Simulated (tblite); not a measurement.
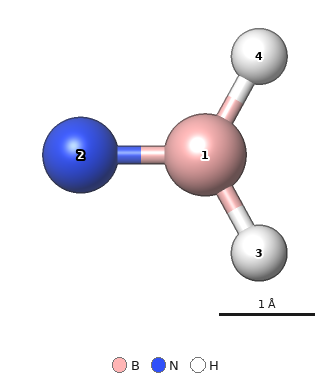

**Figure 1.** The structure (ball-and-stick view, seen on its broad side; atoms are numbered from 1 in the order of the input). Bond lengths as drawn: B–H 1.18 Å and B–N 1.31 Å.

## Run report: BNH$_{2}$, frequency calculation

The run: frequency calculation of BNH$_{2}$, multiplicity 3. Method and program: GFN2-xTB harmonic vibrations, gas phase (tblite 0.8.0).

The input:
```
{"job": {"kind": "ir", "xc": "GFN2-xTB", "basis": "xTB"}, "charge": 0, "multiplicity": 3}
B     -0.037180     0.006469    -0.220281
N      1.238323    -0.120349    -0.499527
H     -0.617325     0.954944    -0.627910
H     -0.563350    -0.831519     0.430371
```

The first line tells a small driver script what to run in tblite; the rest is the geometry in Å.

Hardware: 1 CPU thread, shared host.

Command:
```bash
OMP_NUM_THREADS=1 python <driver script> task.json out
```

The program's output:
```
mode    cm-1     km/mol
  1     680.6     32.71
  2     717.2      0.29
  3     888.8     17.53
  4    1439.1      0.76
  5    2403.2      0.06
  6    2408.3     17.23
ZPE 51.064  H(298)-E 61.740  G(298)-E -7.064 kJ/mol  S 230.77 J/(mol K)
```

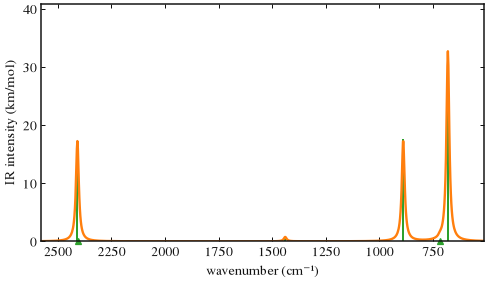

**Figure 2.** Harmonic infrared spectrum, unscaled: sticks (degenerate modes added up, dark ones marked on the axis) with a Lorentzian envelope of 16 cm⁻¹ full width, scaled to the tallest stick. 6 modes from 681 to 2408 cm⁻¹, none imaginary. The strongest line is at 681 cm⁻¹ (33 km/mol). All modes, in cm⁻¹ (km/mol): 681 (33), 717 (0.3), 889 (17.5), 1439 (0.8), 2403 (0.1), 2408 (17.2).

Key numbers:

```json
{"quantity": "outcome", "value": "converged"}
{"quantity": "total energy", "value": "−136.1052 eV"}
{"quantity": "zero-point energy", "value": "12.2050 kcal/mol"}
{"quantity": "peak memory", "value": "0.19 GiB"}
```

Run time: the GFN2-xTB harmonic vibrations run behind this (4 atoms in its input) took 0.06 s of wall time on one thread of Arm Neoverse V1. The machine was shared with other jobs, which can slow a run.
